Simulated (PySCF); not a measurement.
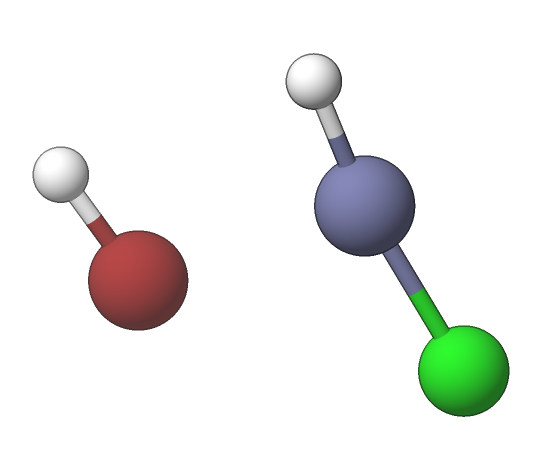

The picture shows a molecular structure as a ball-and-stick model. Colours: zinc blue, bromine red, chlorine green, hydrogen white.

The geometry was computed by an optimisation with PBE0-D4/def2-TZVP. No frequency run is at hand to confirm it as a minimum.

What does the picture show?

Formula BrClH2Zn. Judged by distances it falls into 2 fragments: ClHZn, HBr. This geometry has Cs symmetry. All atoms lie on one plane.

Timing: the PBE0-D4/def2-TZVP run behind this (5 atoms in its input) took 3.9 min of wall time on 4 threads of Arm Neoverse V1. The host was shared, so the time is rough.
